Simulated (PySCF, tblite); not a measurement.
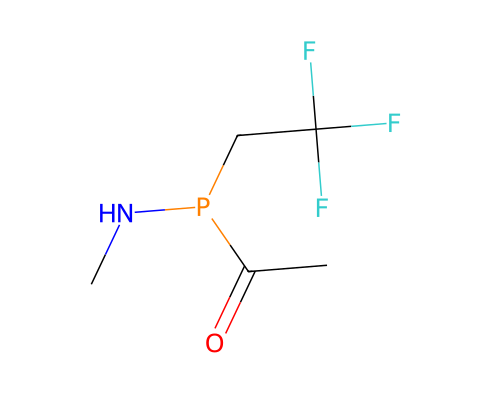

Question: Transcribe the drawing into SMILES.

Answer: CNP(CC(F)(F)F)C(C)=O

Question: What is the molecular formula?

Answer: C5H9F3NOP.

Question: An optimisation with GFN2-xTB gave a structure of which point group?

Answer: C1. Other conformers may differ.

More results for the same structure follow; atom numbers are the same in all pictures, views and colours differ. The geometry was computed by an optimisation with GFN2-xTB. A GFN2-xTB frequency run at this geometry shows a minimum.

**Shape**

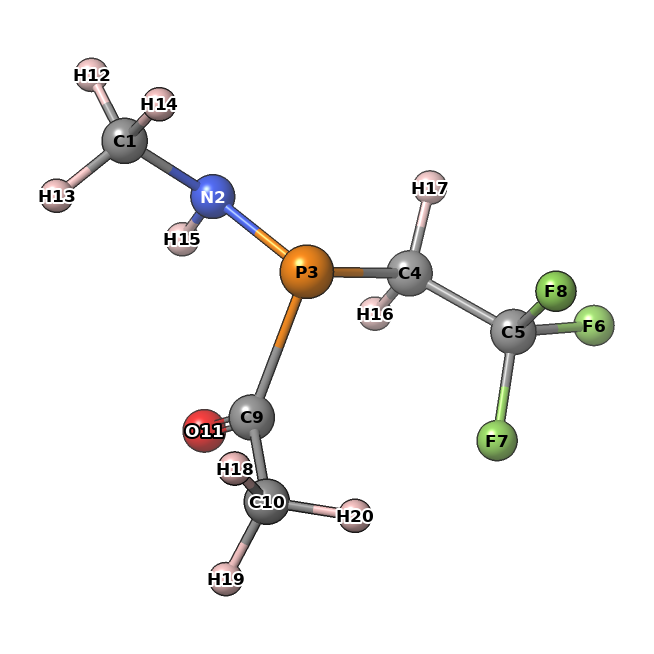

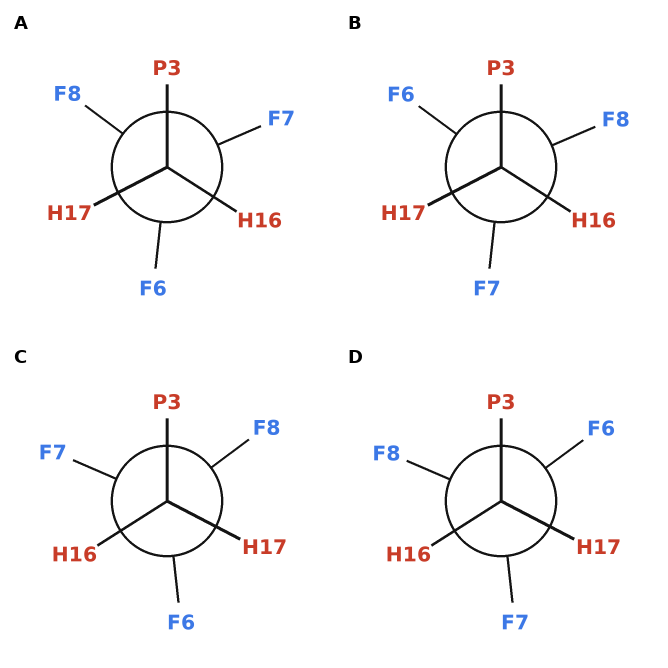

Atoms fade into the background with distance from the viewer. Bonds that would overlap in a projection are set slightly apart. A GFN2-xTB frequency run at this geometry shows a minimum.

Question: Which Newman projection shows the view along C4–C5, with C4 in front?

Answer: A. The torsion angle P3–C4–C5–F6 is −173°, antiperiplanar (anti).

**NMR shielding**

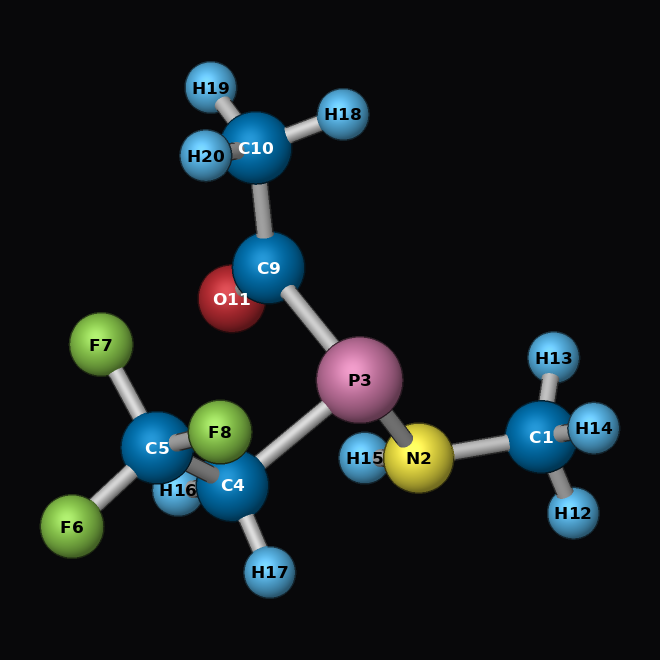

A GFN2-xTB frequency run at this geometry shows a minimum. Level of theory: GIAO PBE0/pcSseg-1 NMR shielding, non-relativistic, gas phase (PySCF 2.14.0). Principal shieldings σ11 ≤ σ22 ≤ σ33, span Ω = σ33 − σ11, skew κ = 3(σiso − σ22)/Ω.

Give the shielding tensors of the P atoms.

| atom | σ11 | σ22 | σ33 | σiso | Ω | κ |
| --- | --- | --- | --- | --- | --- | --- |
| P3 | 232.7 | 302.1 | 392.1 | 309.0 | 159.4 | 0.13 |

Shieldings and span in ppm.

**Electronic properties**

A GFN2-xTB frequency run at this geometry shows a minimum. Method: PBE0/pcSseg-1, gas phase (PySCF 2.14.0).

Question: Estimate the LUMO energy (Kohn–Sham orbital).

Answer: −1.37 eV.

Question: What is the dipole moment?

Answer: 2.39 D.

Question: Give the HOMO energy (Kohn–Sham orbital) at this level.

Answer: −6.76 eV.

**Charges**

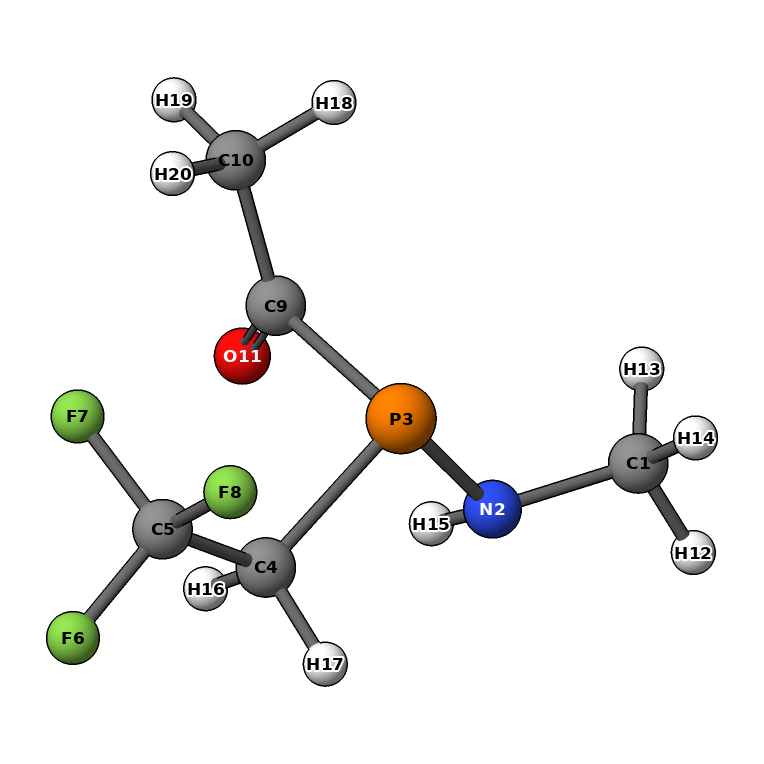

The questions are on ESP-fitted charges. A GFN2-xTB frequency run at this geometry shows a minimum. Method: PBE0/pcSseg-1, gas phase (PySCF 2.14.0).

Question: Which atom carries the highest charge (most positive or least negative)?

Answer: C9 (0.82 e).

Question: And the lowest?

Answer: C10 (−0.71 e).

List the ESP-fitted charges.

```
atom  value (e)
  C1      −0.10
  N2      −0.29
  P3      −0.23
  C4      −0.40
  C5       0.81
  F6      −0.26
  F7      −0.25
  F8      −0.23
  C9       0.82
 C10      −0.71
 O11      −0.50
 H12       0.05
 H13       0.07
 H14       0.10
 H15       0.25
 H16       0.12
 H17       0.18
 H18       0.19
 H19       0.18
 H20       0.21
```

The geometry is semi-empirical. Around P such bond lengths and angles can be off by a tenth of an ångström or more and by several degrees, and values that hang on the shape move with them.

Time and hardware: one of the runs behind this, the PBE0/pcSseg-1 NMR shielding run (20 atoms in its input), took 2.6 min of wall time on one thread (processor not recorded).
